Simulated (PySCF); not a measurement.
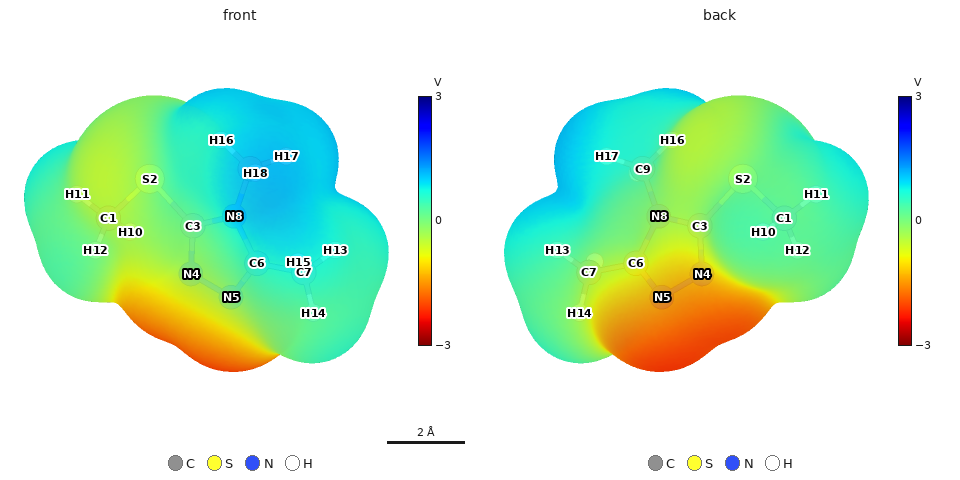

The picture shows: C$_{5}$H$_{9}$N$_{3}$S (SMILES CSc1nnc(C)n1C). The molecular electrostatic potential painted on the density surface at 0.001 e/bohr³, seen from the front and from behind; red is negative and blue positive.

Geometry: GFN2-xTB.

These are results of PBE0/pcSseg-1, SCF density, gas phase, non-relativistic (PySCF), not measurements.

Input

```
{"job": {"kind": "nmr", "xc": "PBE0", "basis": "pcSseg-1"}, "charge": 0, "multiplicity": 1}
C      3.440791    -0.159577    -0.467393
S      2.156377    -0.743493     0.665683
C      0.788701    -0.014097    -0.117522
N      0.823401     0.732444    -1.186273
N     -0.441581     1.097241    -1.461181
C     -1.228606     0.574787    -0.567529
C     -2.698176     0.720126    -0.494333
N     -0.493813    -0.156366     0.332889
C     -0.962809    -0.896623     1.466957
H      3.278791    -0.610328    -1.440982
H      4.392289    -0.468532    -0.046643
H      3.374520     0.920485    -0.539893
H     -3.181633    -0.252696    -0.577402
H     -3.024555     1.354951    -1.311570
H     -2.991109     1.171275     0.453475
H     -0.104735    -1.258829     2.030774
H     -1.564417    -1.748687     1.142491
H     -1.572196    -0.255763     2.106795
```

Launched as:

```sh
OMP_NUM_THREADS=1 python probes_run.py task.json out
```

Where is the surface potential most negative and most positive?

The most negative region (about −2.1 V) lies over N5, the most positive (about +1.2 V) over H15 and H18. N5 is a likely acceptor of a hydrogen bond.

Cost: the PBE0/pcSseg-1 NMR shielding run behind this (18 atoms in its input) took 54 s of wall time on one thread (processor not recorded).
